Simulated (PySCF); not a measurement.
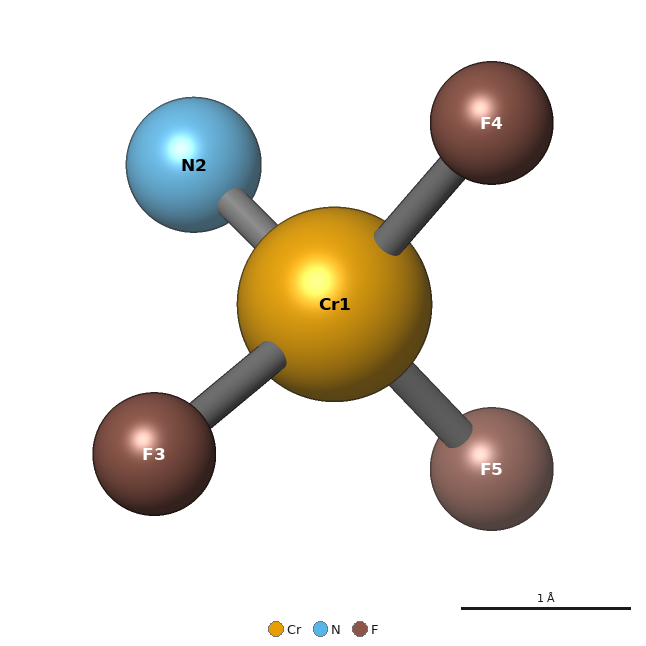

Orthographic view with a scale bar. Charge 0, singlet. The geometry was computed by an optimisation with PBE0/def2-SVP.

Write Cartesian coordinates in Å in the frame of the picture: x to the right, y up, z towards the viewer, origin at the mean of the atomic positions.

```xyz
5
CrNF3
Cr   0.01  -0.01   0.01
N   -0.83   0.82  -0.88
F   -1.06  -0.90   0.96
F    0.94   1.07   0.91
F    0.94  -0.99  -1.00
```

The search tried a few shapes and spins; others may lie lower.

Time and hardware: the calculation behind this (5 atoms in its input) took 36 s on 2 threads of Arm Neoverse V1. The host was shared, so the time is rough.
